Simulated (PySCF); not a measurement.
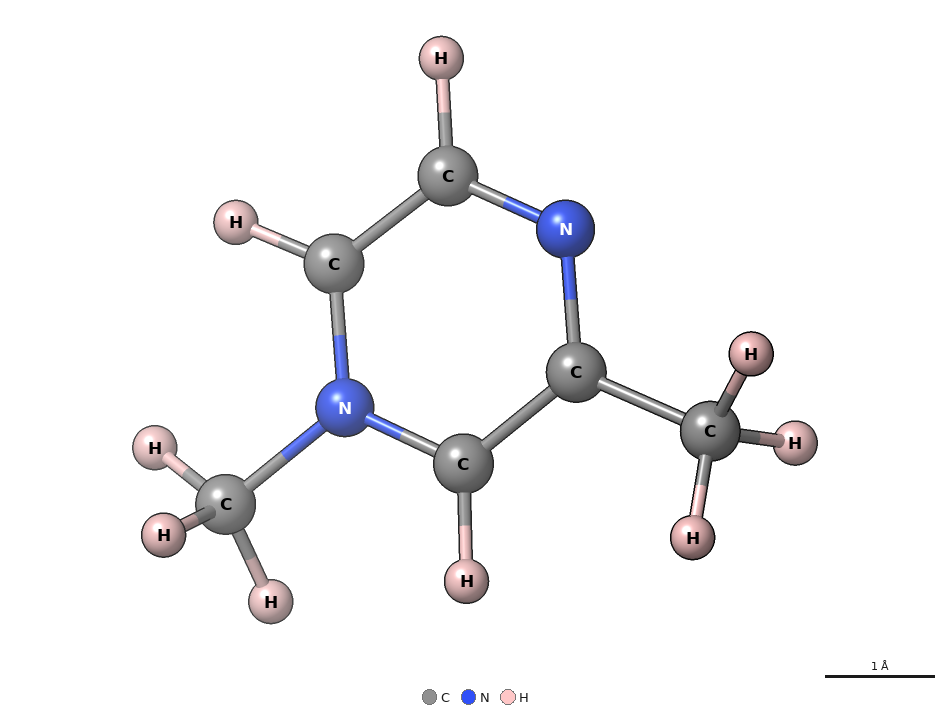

Depth is shown by fading: the farther an atom, the more it takes the colour of the background. State: charge +1, singlet. Computed geometry: PBE0-D3(BJ)/def2-SVP optimisation. No frequency run is at hand to confirm it as a minimum. Masses are those of the most abundant isotopes; constants are for the rigid equilibrium geometry.

Question: What kind of rotor is it, and what are its rotational constants in GHz?

Answer: An asymmetric top (C1): A = 3.86, B = 1.83, C = 1.26 GHz. Ray's parameter κ is −0.56, nearer the prolate limit.

Time and hardware: the PBE0-D3(BJ)/def2-SVP geometry optimisation behind this (17 atoms in its input) took 93 s of wall time on one thread of Arm Neoverse V1, with a peak memory of 0.64 GiB. The host was shared, so the time is rough.
